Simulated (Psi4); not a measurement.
# [B2H7]− at 3 levels

We compute a comparison of 3 runs (B3LYP/6-31G*, PBE0-DH/6-311++G(2d,2p)) of [B2H7]−. 

Program for the calculation: Psi4 1.11.

## Step 1: Starting point

The species is [B2H7]− (9 atoms), meant as a singlet with charge -1. Geometry: relaxed at GFN2-xTB.

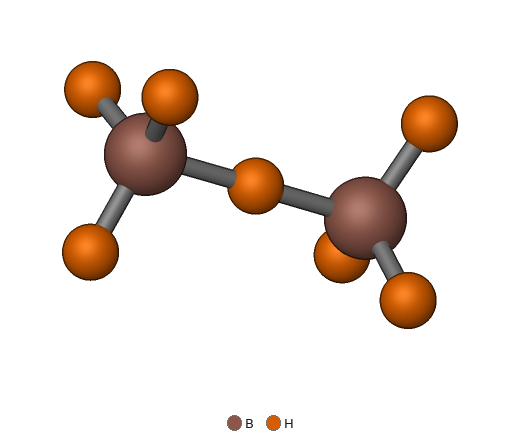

Viewed from a chosen angle; boron brown, hydrogen orange.

## Step 2: A single-point energy at B3LYP/6-31G(d) (spherical functions) (run 1)

The input, b2h7.in:

```
memory 1600 mb

molecule {
  -1 1
  B      0.998980     0.432440    -0.745020
  H     -0.001410     0.003060     0.001110
  B     -0.997930    -0.431900     0.744300
  H      0.693930     1.535020    -1.106020
  H      1.967190     0.430160    -0.036430
  H      1.091060    -0.342710    -1.656210
  H     -1.902880    -0.657850    -0.011110
  H     -1.250220     0.453020     1.515040
  H     -0.598710    -1.421240     1.294350
  symmetry c1
}

set globals {
  basis 6-31G*
  reference rks
  puream true
  e_convergence 1e-09
  d_convergence 1e-08
  scf_type pk
  dft_radial_points 99
  dft_spherical_points 590
}

energy('b3lyp')
print_variables()
```

On the command line:

```
psi4 -n 1 b2h7.in b2h7.out
```

b2h7.out:

```text
[...]
  Running in c1 symmetry.
[...]
  Nuclear repulsion =   31.711539736682294
[...]
  Multiplicity = 1
[...]
  Nalpha       = 9
  Nbeta        = 9
[...]
    Number of basis functions: 42
[...]
   @RKS iter   1:   -53.73743830644379   -6.85556e-01   1.14436e-02 DIIS/ADIIS
[...]
   @RKS iter   9:   -53.91752181165060   -1.27898e-13   7.18175e-10 DIIS
[...]
    Orbital Energies [Eh]
    ---------------------
    Doubly Occupied:
       1A     -6.501575     2A     -6.501192     3A     -0.346037
       4A     -0.271666     5A     -0.133371     6A     -0.119736
       7A     -0.119659     8A     -0.102986     9A     -0.102926
[...]
  @RKS Final Energy:   -53.91752181165060
   => Energetics <=
    Nuclear Repulsion Energy =             31.7115397366822940
    One-Electron Energy =                -136.4527839663129214
    Two-Electron Energy =                  59.7135265112623941
    DFT Exchange-Correlation Energy =      -8.8898040932823701
    Empirical Dispersion Energy =           0.0000000000000000
    VV10 Nonlocal Energy =                  0.0000000000000000
    Total Energy =                        -53.9175218116506016
[...]
 Multipole Moments:
 ------------------------------------------------------------------------------------
     Multipole            Electronic (a.u.)      Nuclear  (a.u.)        Total (a.u.)
 ------------------------------------------------------------------------------------
 L = 1.  Multiply by 2.5417464519 to convert [e a0] to [Debye]
 Dipole X            :          0.0080649           -0.0036593            0.0044056
 Dipole Y            :          0.0048616           -0.0018859            0.0029757
 Dipole Z            :         -0.0058381            0.0025223           -0.0033157
 Magnitude           :                                                    0.0062656
[...]
```

It took 6 s on 1 thread of Intel Xeon 6975P-C (Granite Rapids), shared host; peak memory 0.83 GiB.

## Step 3: Energy and gradient at B3LYP/6-31G(d) (Cartesian functions) (run 2)

The input, run.py:

```python
import numpy as np
from ase.calculators.psi4 import Psi4
from ase import Atoms

atoms = Atoms(['B', 'H', 'B', 'H', 'H', 'H', 'H', 'H', 'H'], positions=[
    [0.998980, 0.432440, -0.745020],
    [-0.001410, 0.003060, 0.001110],
    [-0.997930, -0.431900, 0.744300],
    [0.693930, 1.535020, -1.106020],
    [1.967190, 0.430160, -0.036430],
    [1.091060, -0.342710, -1.656210],
    [-1.902880, -0.657850, -0.011110],
    [-1.250220, 0.453020, 1.515040],
    [-0.598710, -1.421240, 1.294350],
])
calc = Psi4(atoms=atoms, method='b3lyp', basis='6-31G*', memory='1600MB', num_threads=1, charge=-1, multiplicity=1, label='b2h7', reference='rks')
calc.psi4.set_options({'puream': False, 'e_convergence': 1e-09, 'd_convergence': 1e-08, 'scf_type': 'pk', 'dft_radial_points': 99, 'dft_spherical_points': 590})
atoms.calc = calc

forces = atoms.get_forces()
print(f'energy: {atoms.get_potential_energy():.6f} eV')
print('forces / eV A^-1')
print(np.round(forces, 5))
```

On the command line:

```
python run.py
```

b2h7.dat:

```text
[...]
  Running in c1 symmetry.
[...]
  Nuclear repulsion =   31.711539736682294
[...]
  Multiplicity = 1
[...]
  Nalpha       = 9
  Nbeta        = 9
[...]
    Number of basis functions: 44
[...]
   @RKS iter   1:   -53.73931282432296   -6.87135e-01   1.10121e-02 DIIS/ADIIS
[...]
   @RKS iter   9:   -53.91864221007022   -1.84741e-13   6.93793e-10 DIIS
[...]
    Orbital Energies [Eh]
    ---------------------
    Doubly Occupied:
       1A     -6.510092     2A     -6.509708     3A     -0.345985
       4A     -0.271729     5A     -0.133153     6A     -0.119589
       7A     -0.119512     8A     -0.102846     9A     -0.102787
[...]
  @RKS Final Energy:   -53.91864221007022
   => Energetics <=
    Nuclear Repulsion Energy =             31.7115397366822940
    One-Electron Energy =                -136.4324840446612370
    Two-Electron Energy =                  59.6783300716062328
    DFT Exchange-Correlation Energy =      -8.8760279736975107
    Empirical Dispersion Energy =           0.0000000000000000
    VV10 Nonlocal Energy =                  0.0000000000000000
    Total Energy =                        -53.9186422100702174
[...]
 Multipole Moments:
 ------------------------------------------------------------------------------------
     Multipole            Electronic (a.u.)      Nuclear  (a.u.)        Total (a.u.)
 ------------------------------------------------------------------------------------
 L = 1.  Multiply by 2.5417464519 to convert [e a0] to [Debye]
 Dipole X            :          0.0080631           -0.0036593            0.0044037
 Dipole Y            :          0.0048611           -0.0018859            0.0029752
 Dipole Z            :         -0.0058378            0.0025223           -0.0033155
 Magnitude           :                                                    0.0062639
[...]
  -Total Gradient:
     Atom            X                  Y                   Z
    ------   -----------------  -----------------  -----------------
       1       -0.003058645829    -0.001203151540     0.002254523565
       2       -0.000363564116    -0.000178843567     0.000226192840
       3        0.003546949371     0.001596488135    -0.002659577581
       4        0.005477284663    -0.006359167634     0.000175584735
       5       -0.003481808539     0.001370929006    -0.007396670818
       6        0.002546821189     0.006853290628     0.003852997157
       7        0.002968423485     0.000029349982     0.007597309812
       8       -0.001609220404    -0.007507311870    -0.002837992326
       9       -0.006026227328     0.005398394777    -0.001212088877
[...]
```

Standard output:

```text
energy: -1467.200987 eV
forces / eV A^-1
[[ 0.15728  0.06187 -0.11593]
 [ 0.0187   0.0092  -0.01163]
 [-0.18239 -0.08209  0.13676]
 [-0.28165  0.327   -0.00903]
 [ 0.17904 -0.0705   0.38035]
 [-0.13096 -0.35241 -0.19813]
 [-0.15264 -0.00151 -0.39067]
 [ 0.08275  0.38604  0.14594]
 [ 0.30988 -0.2776   0.06233]]
```

Wall time 7.2 s (1 thread of Intel Xeon 6975P-C (Granite Rapids), shared host); peak memory 0.88 GiB.

## Step 4: A single-point energy at PBE0-DH/6-311++G(2d,2p) (density fitting, density fitting for correlation) (run 3)

The input, b2h7.py:

```python
import psi4

psi4.set_memory('1600 MB')
psi4.set_num_threads(1)
psi4.core.set_output_file('output.dat', False)

m = psi4.geometry("""
-1 1
B      1.88779860     0.81719317    -1.40788376
H     -0.00266451     0.00578256     0.00209760
B     -1.88581439    -0.81617271     1.40652315
H      1.31133765     2.90076740    -2.09007489
H      3.71745034     0.81288459    -0.06884272
H      2.06180459    -0.64762804    -3.12978330
H     -3.59592205    -1.24315633    -0.02099486
H     -2.36257340     0.85608373     2.86301067
H     -1.13139793    -2.68575436     2.44596701
units au
symmetry c1
""")

psi4.set_options(dict(basis='6-311++G(2d,2p)', scf_type='disk_df'))

energy_value, wavefunction = psi4.energy("PBE0-DH", molecule=m, return_wfn=True)
print(f'total energy {energy_value:.8f} hartree = {energy_value * 27.211386:.5f} eV')
for k, v in sorted(psi4.core.scalar_variables().items()):
    print(f'{k:45s} {v:18.10f}')
```

On the command line:

```
python b2h7.py
```

output.dat:

```text
[...]
  Running in c1 symmetry.
[...]
  Nuclear repulsion =   31.711539737989941
[...]
  Multiplicity = 1
[...]
  Nalpha       = 9
  Nbeta        = 9
[...]
    Number of basis functions: 124
[...]
   @DF-RKS iter   1:   -53.61679408579872   -8.24700e-01   4.04572e-03 ADIIS/DIIS
[...]
   @DF-RKS iter   6:   -53.79984778347333   -2.64016e-07   5.96597e-07 DIIS
[...]
    Orbital Energies [Eh]
    ---------------------
    Doubly Occupied:
       1A     -6.823887     2A     -6.823579     3A     -0.447569
       4A     -0.367264     5A     -0.202087     6A     -0.193773
       7A     -0.193690     8A     -0.174983     9A     -0.174918
[...]
  @DF-RKS Final Energy:   -53.79984778347333
   => Energetics <=
    Nuclear Repulsion Energy =             31.7115397379899413
    One-Electron Energy =                -136.2363212935997865
    Two-Electron Energy =                  56.3077641058085447
    DFT Exchange-Correlation Energy =      -5.5828303336720291
    Empirical Dispersion Energy =           0.0000000000000000
    VV10 Nonlocal Energy =                  0.0000000000000000
    Total Energy =                        -53.7998477834733322
[...]
 Multipole Moments:
 ------------------------------------------------------------------------------------
     Multipole            Electronic (a.u.)      Nuclear  (a.u.)        Total (a.u.)
 ------------------------------------------------------------------------------------
 L = 1.  Multiply by 2.5417464519 to convert [e a0] to [Debye]
 Dipole X            :          0.0085664           -0.0036593            0.0049070
 Dipole Y            :          0.0047388           -0.0018859            0.0028528
 Dipole Z            :         -0.0061812            0.0025224           -0.0036589
 Magnitude           :                                                    0.0067532
[...]
```

On the terminal:

```text
total energy -53.84802337 hartree = -1465.27935 eV
CURRENT ENERGY                                    -53.8480233676
CURRENT REFERENCE ENERGY                          -53.7998477835
DD SOLVATION ENERGY                                 0.0000000000
DFT FUNCTIONAL TOTAL ENERGY                       -53.7998477835
DFT TOTAL ENERGY                                  -53.8480233676
DFT VV10 ENERGY                                     0.0000000000
DFT XC ENERGY                                      -5.5828303337
DOUBLE-HYBRID CORRECTION ENERGY                    -0.0481755841
GRID ELECTRONS ALPHA                                9.0000080296
GRID ELECTRONS BETA                                 9.0000080296
GRID ELECTRONS TOTAL                               18.0000160592
NUCLEAR REPULSION ENERGY                           31.7115397380
ONE-ELECTRON ENERGY                              -136.2363212936
PBE0-DH DOUBLE-HYBRID CORRECTION ENERGY            -0.0481755841
PBE0-DH TOTAL ENERGY                              -53.8480233676
PCM POLARIZATION ENERGY                             0.0000000000
PE ENERGY                                           0.0000000000
SCF ITERATION ENERGY                              -53.7998477835
SCF ITERATIONS                                      6.0000000000
SCF TOTAL ENERGY                                  -53.7998477835
TWO-ELECTRON ENERGY                                56.3077641058
XC GRID RADIAL POINTS                              75.0000000000
XC GRID SPHERICAL POINTS                          302.0000000000
XC GRID TOTAL POINTS                           196166.0000000000
```

Run time: 5.4 s. Hardware: 1 thread of Intel Xeon 6975P-C (Granite Rapids), shared host; peak memory 0.88 GiB.

## Step 5: All runs side by side

| run | level | task | Cartesian functions | integrals | energy (Eh) | HOMO energy (eV) | LUMO energy (eV) | HOMO–LUMO gap (eV) | wall time |
| --- | --- | --- | --- | --- | --- | --- | --- | --- | --- |
| 1 | B3LYP/6-31G* (spherical functions) | energy | no | pk | -53.917522 | -2.80 | 6.10 | 8.90 | 6 s |
| 2 | B3LYP/6-31G* (Cartesian functions) | gradient | yes | pk | -53.918642 | -2.80 | 6.09 | 8.89 | 7.2 s |
| 3 | PBE0-DH/6-311++G(2d,2p) (density fitting, density fitting for correlation) | energy | no | disk_df | -53.848023 | -4.76 | 4.20 | 8.96 | 5.4 s |

## Step 6: Summary of results

| quantity | value |
| --- | --- |
| run 3: total energy | -53.84802 Eh |
| run 3: HOMO energy (SCF part's orbitals) | -4.76 eV |
| run 3: LUMO energy (SCF part's orbitals) | 4.20 eV |
| run 3: HOMO–LUMO gap (to an unbound level, set by the basis) | 8.96 eV |

What this shows: The HOMO–LUMO gap runs from 8.89 eV (B3LYP/6-31G*) to 8.96 eV (PBE0-DH/6-311++G(2d,2p)). The two ends differ in method and basis. The empty levels of an anion lie above zero and hang on the basis. A double hybrid's value is that of its SCF part. Totals of different functionals can't be ranked against each other. All runs together took 19 s, the longest 7.2 s.
